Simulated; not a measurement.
# SrTlB6: from a guess to a relaxed structure, part 3 of 3

The task: take a trial cell of SrTlB6 to zero force and stress.

DFT PBE, scalar-relativistic, plane waves, PAW.

## 4. Final relaxation

The end of the coarse run is made exact in the group found at a tolerance of 0.06 Å and reduced to its primitive cell.

input.yaml reads:

```yaml
crystal:
  lattice:
    - [5.2950363141, 0.0, 0.0]
    - [0.0, 5.2950363141, 0.0]
    - [0.0, 0.0, 7.0868165438]
  atoms:
    - { symbol: Sr, position: [0.0, 0.0, 0.5] }
    - { symbol: Tl, position: [0.0, 0.0, 0.0] }
    - { symbol: B, position: [0.0, 0.5, 0.0] }
    - { symbol: B, position: [0.5, 0.0, 0.0] }
    - { symbol: B, position: [0.648627278, 0.648627278, 0.5] }
    - { symbol: B, position: [0.351372722, 0.351372722, 0.5] }
    - { symbol: B, position: [0.351372722, 0.648627278, 0.5] }
    - { symbol: B, position: [0.648627278, 0.351372722, 0.5] }
basis:
  ecutwfc: 420
kpoints:
  mp_grid: { grid: [8, 8, 6] }
hamiltonian:
  xc: pbe
scf:
  occupations: { method: gaussian, width: 0.1 }
output:
  forces: true
  stress: true
  eigenvalues: true
  write_density: true
  write_potential: true
  elf: true
  volumetric_format: npy
relax:
  adjacent_minimum: "off"
  f_tol: 0.01
  max_steps: 80
  cell: { stress_tol: 0.05 }
```

On the command line:

```sh
dft run input.yaml --threads 1 --pin off --max-ram 2048MiB --backend cpu --events-out ev --progress --plain --runs-dir out
```

Output:

```text
Warning: RAYON_NUM_THREADS=1 ignored (pool sized by the plan → 1); use --threads N
Engine: dft, aarch64-unknown-linux-gnu
Pseudopotentials: kind: paw
Pseudopotential: Sr, paw, valence charge 10, recommended cutoff 420 eV (normal), Sr.paw
Pseudopotential: Tl, paw, valence charge 13, recommended cutoff 420 eV (normal), Tl.paw
Pseudopotential: B, paw, valence charge 3, recommended cutoff 420 eV (normal), B.paw
Functional definition: PBE
  parameter kappa = 0.804
  parameter beta = 0.06672455060314922
  exchange = pbe_x(kappa = kappa, mu = beta*pi^2/3)
  correlation = pbe_c(beta = beta)
Crystal: 8 atoms, lattice volume = 198.696 Å³
Basis set: ecut = 420 eV, 3887 PW (Γ), exchange–correlation on 72×72×96 points (8 copies of the dense FFT grid, shifted against one another)
Bands: 29, of which v1, the nominal top of the filled ones, is band 21 counted from 1 (20 counted from 0)
Symmetry: 16 space group operations
Space group: P4/mmm (ITA 123), of the structure as read, at distance tolerance 5.8e-5 Å
k-points: 60 of 384
Non-local potential: Sr, projectors of the file, l = 0: 3, l = 1: 2, l = 2: 2
Non-local potential: Tl, projectors of the file, l = 0: 2, l = 1: 2, l = 2: 2, l = 3: 1
Non-local potential: B, projectors of the file, l = 0: 2, l = 1: 2, l = 2: 1
PAW form: soft (Blöchl's): semilocal exchange-correlation on the pseudo side does not see the compensation charge
PAW one-centre angular grid: Sr, 110 points (default); XC on 64 Gauss nodes
PAW one-centre angular grid: Tl, 590 points (default); XC on 64 Gauss nodes
PAW one-centre angular grid: B, 110 points (default); XC on 64 Gauss nodes
Initial density: superposition of atomic densities (neutral atoms: chi_scale 0, normalization atom), corrected by the library's trained network
Initial wavefunctions: pseudopotential atomic-orbital guess
Functional: x = pbe(κ = 0.804, μ = 0.2195149727645171), c = pbe(β = 0.06672455060314922)
SCF iter   1: F=—  HF=-15907.612315 eV  |F-HF|=—  |Δ(HF+E_count)|=         —  Δρ=6.81e-3  dr2=1.50e-1  ethr=1.77e-3  ⟨swp⟩=8.4  Hψ=9609  notcnv=0
preconditioner: auto → LDOS  [metal: Δε(μ)=0.012 eV  Ē_g=7.780 eV  σ=0.100 eV  W_gap=0.07  n_scr=28 (ndim 8)  ℏωp=15.1 eV  f_vac=0.028  D(μ)=4.78/eV (n_scr^D=28)  β→1.0]
SCF iter   2: F=—  HF=-15907.597485 eV  |F-HF|=—  |Δ(HF+E_count)|=   1.48e-2  Δρ=1.75e-3  dr2=7.63e-3  ethr=3.67e-4  ⟨swp⟩=3.0  Hψ=3530  notcnv=0  defer=61
SCF iter   3: F=—  HF=-15907.600504 eV  |F-HF|=—  |Δ(HF+E_count)|=   3.02e-3  Δρ=1.07e-3  dr2=3.28e-3  ethr=1.86e-5  ⟨swp⟩=2.0  Hψ=2597  notcnv=0  defer=61
SCF iter   4: F=—  HF=-15907.600028 eV  |F-HF|=—  |Δ(HF+E_count)|=   4.77e-4  Δρ=2.76e-4  dr2=3.46e-4  ethr=8.00e-6  ⟨swp⟩=2.0  Hψ=2590  notcnv=0  defer=61
SCF iter   5: F=—  HF=-15907.600096 eV  |F-HF|=—  |Δ(HF+E_count)|=   6.84e-5  Δρ=1.12e-4  dr2=3.37e-5  ethr=8.44e-7  ⟨swp⟩=2.0  Hψ=2192  notcnv=0  defer=61
SCF iter   6: F=—  HF=-15907.600095 eV  |F-HF|=—  |Δ(HF+E_count)|=   6.50e-7  Δρ=4.03e-5  dr2=1.09e-5  ethr=8.21e-8  ⟨swp⟩=2.0  Hψ=2678  notcnv=0  defer=76
SCF iter   7: F=—  HF=-15907.600096 eV  |F-HF|=—  |Δ(HF+E_count)|=   8.34e-7  Δρ=7.49e-6  dr2=5.42e-7  ethr=2.67e-8  ⟨swp⟩=2.3  Hψ=2389  notcnv=0  defer=76
SCF iter   8: F=-15907.600096 eV  HF=-15907.600096 eV  |F-HF|=4.37e-9  |Δ(HF+E_count)|=   1.90e-7  Δρ=1.71e-6  dr2=8.25e-9  ethr=2.44e-10  ⟨swp⟩=18.0  Hψ=14668  notcnv=0
SCF 1 converged in 8 iterations: F = -15907.600096 eV  dr2 = 8.25e-9
relax step   1: F+E_penalty+E_count = -15907.60009632 eV  Δ(F+E_penalty+E_count) = +0.000e0 eV  max|allowed force component| = 6.939e-2 eV/Å  Δτ_max = 0.0000 Å  P = +0.409 GPa  Ω = 198.696 Å³  (8 SCF iters, dr2 threshold 1.00e-7 eV, accepted)
Crystal: 8 atoms, lattice volume = 203.021 Å³
Basis set: ecut = 420 eV, 3959 PW (Γ), exchange–correlation on 72×72×96 points (8 copies of the dense FFT grid, shifted against one another)
Initial density: handed on by an earlier stage of this run
Initial wavefunctions: those handed on with the density
iter 1 solved again at ethr=2.13e-5 eV; its pass at ethr=3.10e-3 eV (dr2=8.72e-3 eV) is discarded
SCF iter   1: F=—  HF=-15907.607503 eV  |F-HF|=—  |Δ(HF+E_count)|=         —  Δρ=1.52e-3  dr2=8.57e-3  ethr=2.13e-5  ⟨swp⟩=2.0  Hψ=10823  notcnv=0
preconditioner: auto → LDOS  [metal: Δε(μ)=0.026 eV  Ē_g=7.704 eV  σ=0.100 eV  W_gap=0.14  n_scr=28 (ndim 8)  ℏωp=15.0 eV  f_vac=0.035  D(μ)=4.99/eV (n_scr^D=28)  β→1.0]
SCF iter   2: F=—  HF=-15907.606090 eV  |F-HF|=—  |Δ(HF+E_count)|=   1.41e-3  Δρ=4.76e-4  dr2=1.09e-3  ethr=2.09e-5  ⟨swp⟩=2.0  Hψ=2355  notcnv=0
SCF iter   3: F=—  HF=-15907.606074 eV  |F-HF|=—  |Δ(HF+E_count)|=   1.63e-5  Δρ=3.40e-4  dr2=3.80e-4  ethr=2.65e-6  ⟨swp⟩=2.0  Hψ=2710  notcnv=0
SCF iter   4: F=—  HF=-15907.605987 eV  |F-HF|=—  |Δ(HF+E_count)|=   8.65e-5  Δρ=5.96e-5  dr2=1.26e-5  ethr=9.27e-7  ⟨swp⟩=2.0  Hψ=2259  notcnv=0
SCF iter   5: F=—  HF=-15907.605992 eV  |F-HF|=—  |Δ(HF+E_count)|=   4.56e-6  Δρ=2.32e-5  dr2=1.31e-6  ethr=3.08e-8  ⟨swp⟩=2.0  Hψ=2754  notcnv=0
SCF iter   6: F=-15907.605992 eV  HF=-15907.605992 eV  |F-HF|=4.65e-9  |Δ(HF+E_count)|=   8.24e-9  Δρ=7.16e-6  dr2=1.48e-7  ethr=1.95e-9  ⟨swp⟩=14.7  Hψ=14746  notcnv=0
SCF 2 converged in 6 iterations: F = -15907.605992 eV  dr2 = 1.48e-7
relax step   2: F+E_penalty+E_count = -15907.60599175 eV  Δ(F+E_penalty+E_count) = -5.895e-3 eV  max|allowed force component| = 9.843e-2 eV/Å  Δτ_max = 0.0145 Å  P = -0.089 GPa  Ω = 203.021 Å³  energy of the carried Pulay correction = -1.705e-3 eV  (6 SCF iters, dr2 threshold 8.00e-7 eV, accepted)
Crystal: 8 atoms, lattice volume = 201.261 Å³
Basis set: ecut = 420 eV, 3935 PW (Γ), exchange–correlation on 72×72×96 points (8 copies of the dense FFT grid, shifted against one another)
iter 1 solved again at ethr=9.70e-6 eV; its pass at ethr=3.10e-3 eV (dr2=3.98e-3 eV) is discarded
SCF iter   1: F=—  HF=-15907.609216 eV  |F-HF|=—  |Δ(HF+E_count)|=         —  Δρ=6.88e-4  dr2=4.02e-3  ethr=9.70e-6  ⟨swp⟩=2.1  Hψ=8803  notcnv=0
preconditioner: auto → LDOS  [metal: Δε(μ)=0.004 eV  Ē_g=7.684 eV  σ=0.100 eV  W_gap=0.03  n_scr=28 (ndim 8)  ℏωp=15.0 eV  f_vac=0.033  D(μ)=4.99/eV (n_scr^D=28)  β→1.0]
SCF iter   2: F=—  HF=-15907.608747 eV  |F-HF|=—  |Δ(HF+E_count)|=   4.69e-4  Δρ=2.10e-4  dr2=3.17e-4  ethr=9.70e-6  ⟨swp⟩=1.0  Hψ=1741  notcnv=0
SCF iter   3: F=—  HF=-15907.608732 eV  |F-HF|=—  |Δ(HF+E_count)|=   1.59e-5  Δρ=1.85e-4  dr2=1.18e-4  ethr=7.74e-7  ⟨swp⟩=2.0  Hψ=2740  notcnv=0
SCF iter   4: F=—  HF=-15907.608697 eV  |F-HF|=—  |Δ(HF+E_count)|=   3.46e-5  Δρ=1.84e-5  dr2=1.72e-6  ethr=2.88e-7  ⟨swp⟩=2.5  Hψ=2785  notcnv=0
SCF iter   5: F=-15907.608697 eV  HF=-15907.608697 eV  |F-HF|=4.86e-8  |Δ(HF+E_count)|=   3.27e-7  Δρ=6.89e-6  dr2=1.42e-7  ethr=1.48e-9  ⟨swp⟩=14.6  Hψ=14795  notcnv=0
SCF 3 converged in 5 iterations: F = -15907.608697 eV  dr2 = 1.42e-7
relax step   3: F+E_penalty+E_count = -15907.60869716 eV  Δ(F+E_penalty+E_count) = -2.705e-3 eV  max|allowed force component| = 3.367e-2 eV/Å  Δτ_max = 0.0046 Å  P = +0.027 GPa  Ω = 201.261 Å³  energy of the carried Pulay correction = -1.016e-3 eV  (5 SCF iters, dr2 threshold 6.06e-7 eV, accepted)
[... 10 lines left out ...]
relax step   4: F+E_penalty+E_count = -15907.60910896 eV  Δ(F+E_penalty+E_count) = -4.118e-4 eV  max|allowed force component| = 1.373e-2 eV/Å  Δτ_max = 0.0008 Å  P = +0.024 GPa  Ω = 200.737 Å³  energy of the carried Pulay correction = -8.090e-4 eV  (5 SCF iters, dr2 threshold 7.09e-8 eV, accepted)
[... 10 lines left out ...]
relax step   5: F+E_penalty+E_count = -15907.60918673 eV  Δ(F+E_penalty+E_count) = -7.777e-5 eV  max|allowed force component| = 9.275e-3 eV/Å  Δτ_max = 0.0005 Å  P = -0.019 GPa  Ω = 200.686 Å³  energy of the carried Pulay correction = -7.891e-4 eV  (6 SCF iters, dr2 threshold 1.18e-8 eV, accepted)
[... 11 lines left out ...]
relax step   6: F+E_penalty+E_count = -15907.60935634 eV  Δ(F+E_penalty+E_count) = -1.696e-4 eV  max|allowed force component| = 3.272e-3 eV/Å  Δτ_max = 0.0001 Å  P = -0.002 GPa  Ω = 200.348 Å³  energy of the carried Pulay correction = -6.553e-4 eV  (7 SCF iters, accepted)
Initial wavefunctions: pseudopotential atomic-orbital guess (no wavefunctions were taken with the density)
iter 1 solved again at ethr=7.94e-7 eV; its pass at ethr=3.10e-3 eV (dr2=3.25e-4 eV) is discarded
SCF iter   1: F=—  HF=-15907.610191 eV  |F-HF|=—  |Δ(HF+E_count)|=         —  Δρ=2.75e-5  dr2=1.81e-7  ethr=7.94e-7  ⟨swp⟩=4.0  Hψ=14626  notcnv=0
eigensolver tolerance schedule: the retry pair's looser diagonalisation over-reported the residual by 1799.84 of it (diagonalisation noise at 0.86 of the residual, at the tolerance the schedule requests for it); recorded, not acted on — ethr = c·dr2/N_el stays at c = 1.0e-1
preconditioner: auto → LDOS  [metal: Δε(μ)=0.015 eV  Ē_g=7.694 eV  σ=0.100 eV  W_gap=0.08  n_scr=28 (ndim 8)  ℏωp=15.1 eV  f_vac=0.033  D(μ)=5.04/eV (n_scr^D=28)  β→1.0]
SCF iter   2: F=—  HF=-15907.610190 eV  |F-HF|=—  |Δ(HF+E_count)|=   5.21e-7  Δρ=4.47e-6  dr2=3.31e-8  ethr=4.41e-10  ⟨swp⟩=3.7  Hψ=4324  notcnv=0
SCF iter   3: F=—  HF=-15907.610190 eV  |F-HF|=—  |Δ(HF+E_count)|=   5.96e-9  Δρ=1.21e-6  dr2=2.95e-9  ethr=8.07e-11  ⟨swp⟩=2.0  Hψ=2969  notcnv=0
SCF iter   4: F=—  HF=-15907.610190 eV  |F-HF|=—  |Δ(HF+E_count)|=  2.36e-10  Δρ=2.31e-7  dr2=1.88e-10  ethr=7.20e-12  ⟨swp⟩=2.0  Hψ=2759  notcnv=0
SCF iter   5: F=-15907.610190 eV  HF=-15907.610190 eV  |F-HF|=1.09e-11  |Δ(HF+E_count)|=  2.55e-11  Δρ=8.45e-8  dr2=1.54e-11  ethr=1.00e-12  ⟨swp⟩=11.2  Hψ=10594  notcnv=0
SCF 7 converged in 5 iterations: F = -15907.610190 eV  dr2 = 1.54e-11
relax step   7: F+E_penalty+E_count = -15907.61019034 eV  Δ(F+E_penalty+E_count) = -8.340e-4 eV  max|allowed force component| = 2.973e-3 eV/Å  Δτ_max = 0.0000 Å  P = +0.003 GPa  Ω = 200.348 Å³  stress off target by 1.17e-2 GPa  SCF on the basis re-selected at this cell (its energy is not comparable with the rows above)  (5 SCF iters)
basis re-selected at this cell: Δ(F+E_penalty+E_count) = -8.340e-4 eV, ΔP = +0.005 GPa vs the last step (what re-selecting the basis moved, of the pressure what is left beyond the Pulay correction that the steps carried, after the strain that the cell walked since its last selection, with what the two solves' SCF thresholds leave and, on support functions, any second-order correction that the steps lacked; it is no measure of the basis error at this ecutwfc). This SCF's stress stands 1.17e-2 GPa from its target on what of the cell is left free (relax.cell.stress_tol is 5.00e-2 GPa) and its largest allowed force component is 2.97e-3 eV/Å (relax.f_tol is 1.00e-2 eV/Å): within both
SCF converged after 5 iterations
Free energy (F): -15907.610190 eV
Harris-Foulkes:  -15907.610190 eV  (|F-HF|=1.09e-11)
Internal energy: -15907.584995 eV  (E = F + TS)
E sigma→0 (E₀):  -15907.597593 eV
Entropy (-TS):   -0.025195 eV (-3.149 meV/atom)
Fermi energy:    2.807619 eV
--- Per-component energies (eV) ---
  E_band       = -257.771557
  E_kinetic    = 819.569213
  E_local      = -2593.889195  (includes V_loc(G=0)·N_el)
  E_nonlocal   = 606.793953
  E_hartree    = 873.442207
  E_xc         = -576.511540
  E_vxc        = -505.773290  (∫ρ·V_xc dr)
  E_paw        = -13331.399302  (= ΣΔE_a)
  E_vpaw       = -331.356516  (= ΣTr[D̂ρ^β])
  E_aug_tail   = 0.000022  (compensation charges beyond the density's cutoff)
  E_ewald      = -1705.590353
  E_smearing   = -0.025195  (= −TS)
  E_closure    = 0.000000  (closes the sum)
  Σ components = -15907.610190   (vs F -15907.610190, Δ=0.00e0)
--- Forces (eV/Å), atoms counted from 1 ---
  atom   1  Sr    -0.00000000     0.00000000     0.00000000
  atom   2  Tl     0.00000000    -0.00000000     0.00000000
  atom   3  B     -0.00000000    -0.00000000     0.00000000
  atom   4  B      0.00000000    -0.00000000     0.00000000
  atom   5  B     -0.00297274    -0.00297274    -0.00000000
  atom   6  B      0.00297274     0.00297274     0.00000000
  atom   7  B      0.00297274    -0.00297274    -0.00000000
  atom   8  B     -0.00297274     0.00297274     0.00000000
  max |Σ_I F_I| component: 2.08e-17 eV/Å
--- Stress (GPa, compression-positive) ---
        0.010828       0.000000       0.000000
        0.000000       0.010828       0.000000
        0.000000       0.000000      -0.011713
  P = ⅓ Tr σ = 0.0033 GPa (0.033 kbar)
--- Band table (eV; the first three rows and the last of 60) ---
  k-point 0: bands = ["-32.0593", "-14.2117", "-14.1277", "-14.1277", "-8.4403", "-8.4121", "-8.3031", "-8.2494", "-8.2494", "-8.1903", "-4.9835", "-1.9088", "-1.9088", "-1.4271", "-0.1284", "0.1789", "0.3342", "1.1596", "1.2136", "1.2136", "2.0186", "2.7305", "3.9253", "4.2691", "4.2691", "4.7470", "4.7470", "5.2936", "5.2936"]
  k-point 1: bands = ["-32.0593", "-14.2139", "-14.1278", "-14.1278", "-8.4403", "-8.4075", "-8.3021", "-8.2490", "-8.2490", "-8.1903", "-4.9728", "-1.9063", "-1.9063", "-1.4191", "-0.2325", "0.2957", "0.3096", "1.1917", "1.1917", "1.2091", "2.0189", "2.6021", "3.9639", "4.2353", "4.2353", "4.8468", "4.8468", "5.2848", "5.2848"]
  k-point 2: bands = ["-32.0593", "-14.2181", "-14.1279", "-14.1279", "-8.4403", "-8.3984", "-8.3001", "-8.2482", "-8.2482", "-8.1903", "-4.9510", "-1.9013", "-1.9013", "-1.4028", "-0.3606", "0.2610", "0.4589", "1.1490", "1.1490", "1.3128", "2.0194", "2.3419", "4.0407", "4.1892", "4.1892", "5.0378", "5.0378", "5.2575", "5.2575"]
  k-point 59: bands = ["-32.0588", "-14.2181", "-14.1424", "-14.1424", "-8.3673", "-8.3606", "-8.2563", "-8.2563", "-8.2221", "-8.2082", "-3.5090", "-2.8653", "-2.8653", "-2.3727", "-2.3727", "0.5889", "0.9056", "1.2691", "1.4238", "2.7993", "3.6189", "3.6189", "3.6710", "4.3463", "4.3463", "4.9010", "4.9986", "5.6724", "5.6724"]
--- Relaxed structure (6 steps of the walk, 6 accepted, 1 SCFs on fresh bases) ---
  F+E_penalty+E_count = -15907.61019034 eV   max|allowed force component| = 2.973e-3 eV/Å   (the final SCF, on the basis selected at the relaxed cell)
  cell:  # Å, volume = 200.3476 Å³
    - [5.344476210438049, -2.6760394092144824e-34, 9.131300998083451e-33]
    - [-2.6760394092144824e-34, 5.344476210438049, -1.5332613553815633e-33]
    - [1.0466986300892235e-32, -2.0520996070135857e-33, 7.01413057949724]
  atoms:
    - { symbol: Sr, position: [-8.158335041997208e-20, 2.879412367759689e-21, 0.49999999999999994] }
    - { symbol: Tl, position: [-8.158335041997193e-20, 2.879412367770528e-21, 4.3812605652429535e-34] }
    - { symbol: B, position: [-8.158335041997157e-20, 0.49999999999999994, 4.387910384224563e-34] }
    - { symbol: B, position: [0.49999999999999994, 2.8794123677716926e-21, 4.443451665068968e-34] }
    - { symbol: B, position: [0.6474495054438679, 0.6474495054438679, 0.49999999999999994] }
    - { symbol: B, position: [0.35255049455613197, 0.35255049455613197, 0.49999999999999994] }
    - { symbol: B, position: [0.35255049455613197, 0.6474495054438679, 0.49999999999999994] }
    - { symbol: B, position: [0.6474495054438679, 0.35255049455613197, 0.49999999999999994] }
```

It took 5.8 min on 1 thread of Arm Neoverse N1, shared host; peak memory 0.62 GiB.

Step by step:

```csv
step,energy from step 1 (eV/cell),largest force component (eV/Å),pressure (GPa),volume (Å³)
1,0.0000,0.0694,0.41,198.70
2,-0.0059,0.0984,-0.09,203.02
3,-0.0086,0.0337,0.03,201.26
4,-0.0090,0.0137,0.02,200.74
5,-0.0091,0.0093,-0.02,200.69
6,-0.0093,0.0033,0.00,200.35
7,-0.0101,0.0030,0.00,200.35
```

Step 1 is the start. Step 7 repeats the geometry before it on a plane-wave basis chosen anew for that cell, so its energy need not be comparable with the rows above.

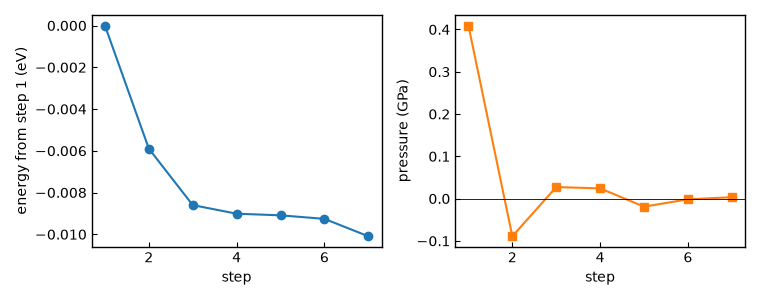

Energy and pressure along the relaxation.

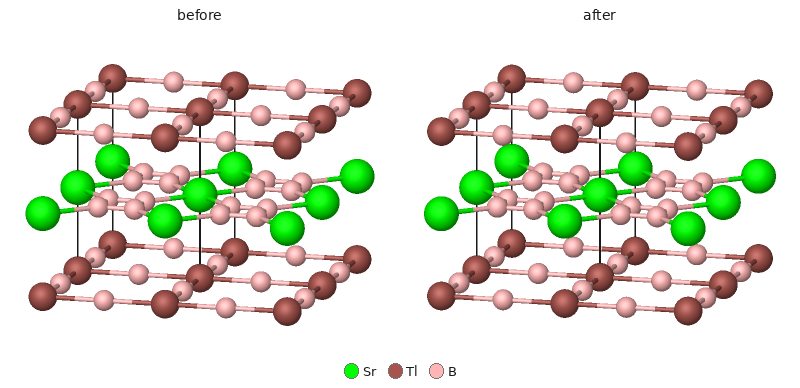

Before and after, at one scale. The change is too small to see at this scale.

|  | before | after | change |
| --- | --- | --- | --- |
| a (Å) | 5.295 | 5.344 | +0.9 % |
| b (Å) | 5.295 | 5.344 | +0.9 % |
| c (Å) | 7.087 | 7.014 | -1.0 % |
| volume (Å³/atom) | 24.84 | 25.04 | +0.8 % |
| shortest distance (Å) | 1.574 | 1.576 | +0.1 % |
| space group (0.01 Å) | P4/mmm | P4/mmm | same |

The run keeps the 16 symmetry operations of the start, so it could not have lowered the symmetry.

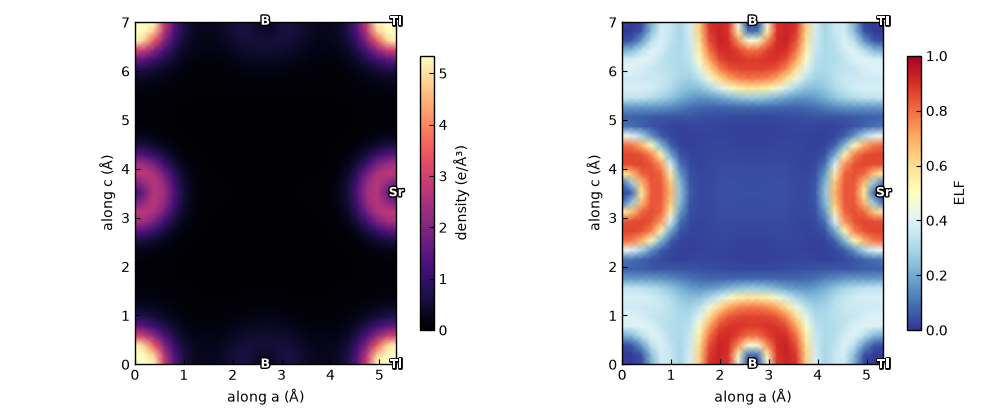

Density (left) and ELF (right) in a lattice plane of the grid's cell (edges 5.34 and 7.01 Å, at 0.000 of the third edge), which holds Sr and Tl and B. Only atoms in the plane are labelled; the density scale stops at 5.34 e/Å³. Both are smooth fields of the valence electrons: close to the nuclei they are not physical.

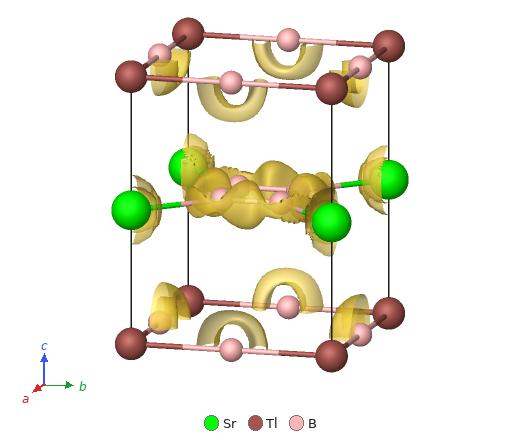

Surface of ELF = 0.85, drawn in one cell.

Outside the cores ELF peaks at 0.94 beside B, off the lines to its neighbours, 0.9 Å from B; 0.93 in the shell around B, 0.7 Å from B; 0.87 on the B–Sr line, 0.9 Å from B.

## 5. Variant: ecutwfc 44.1 Ry, dispersion d3bjatm

input.yaml reads:

```yaml
crystal:
  lattice:
    - [5.3444762104, 0.0, 0.0]
    - [0.0, 5.3444762104, 0.0]
    - [0.0, 0.0, 7.0141305795]
  atoms:
    - { symbol: Sr, position: [0.0, 0.0, 0.5] }
    - { symbol: Tl, position: [0.0, 0.0, 0.0] }
    - { symbol: B, position: [0.0, 0.5, 0.0] }
    - { symbol: B, position: [0.5, 0.0, 0.0] }
    - { symbol: B, position: [0.6474495054, 0.6474495054, 0.5] }
    - { symbol: B, position: [0.3525504946, 0.3525504946, 0.5] }
    - { symbol: B, position: [0.3525504946, 0.6474495054, 0.5] }
    - { symbol: B, position: [0.6474495054, 0.3525504946, 0.5] }
basis:
  ecutwfc: "44.1 Ry"
kpoints:
  mp_grid: { grid: [8, 8, 6] }
hamiltonian:
  xc: pbe
  dispersion: d3bjatm
scf:
  occupations: { method: gaussian, width: 0.1 }
output:
  forces: true
  eigenvalues: true
  stress: true
```

On the command line:

```sh
dft run input.yaml --threads 1 --pin off --max-ram 2048MiB --backend cpu --events-out ev --progress --plain --runs-dir out
```

Output, cut to the lines that bear on the results:

```text
Warning: RAYON_NUM_THREADS=1 ignored (pool sized by the plan → 1); use --threads N
[...]
Pseudopotentials: kind: paw
Pseudopotential: Sr, paw, valence charge 10, recommended cutoff 420 eV (normal), Sr.paw
Pseudopotential: Tl, paw, valence charge 13, recommended cutoff 420 eV (normal), Tl.paw
Pseudopotential: B, paw, valence charge 3, recommended cutoff 420 eV (normal), B.paw
Functional definition: PBE
[...]
Crystal: 8 atoms, lattice volume = 200.348 Å³
[...]
  atom   5  B      0.00185435     0.00185435     0.00000000
  atom   6  B     -0.00185435    -0.00185435     0.00000000
  atom   7  B     -0.00185435     0.00185435     0.00000000
  atom   8  B      0.00185435    -0.00185435     0.00000000
[...]
--- Stress (GPa, compression-positive) ---
       -0.522409       0.000000       0.000000
        0.000000      -0.522409       0.000000
        0.000000       0.000000      -1.023100
  P = ⅓ Tr σ = -0.6893 GPa (-6.893 kbar)
--- Band table (eV; the first three rows and the last of 60) ---
[...]
```

Wall time 75 s (1 thread of Arm Neoverse N1, shared host); peak memory 0.79 GiB.

```csv
run,ending,energy change,pressure (GPa),gap (eV),force (eV/Å),cycles,time
step 4,converged,0,0.0,0.00,0.00,-,5.8 min
variant,converged,-141.9 meV/atom (offset of the dispersion model),-0.7,0.00,0.00,8,75 s
```

Changing the cutoff and dispersion term moves the energy by -141.9 meV/atom, and the pressure goes from 0.0 to -0.7 GPa.

## 6. Outcome

The summary covers parts 1 to 3. Changes of volume or cell count from the first structure of part 1.

| quantity | value |
| --- | --- |
| symmetry at the end (tolerance 0.05 Å) | space group P4/mmm (No. 123) |
| conventional cell | a = 5.344 Å, b = 5.344 Å, c = 7.014 Å, α = 90.00°, β = 90.00°, γ = 90.00° |
| volume | 25.04 Å³/atom |
| energy over the elements | +2.03 eV/atom |
| gap on the mesh | none (metal) |

In words: The space group P4/mmm (No. 123) is kept, and the volume per atom grows by 108.2 % from the first guess. The formation energy is positive, so the separate elements lie lower. No finished test with a distortion of lower symmetry is shown, so the end may be a saddle point. Spin-orbit coupling is left out for Tl.
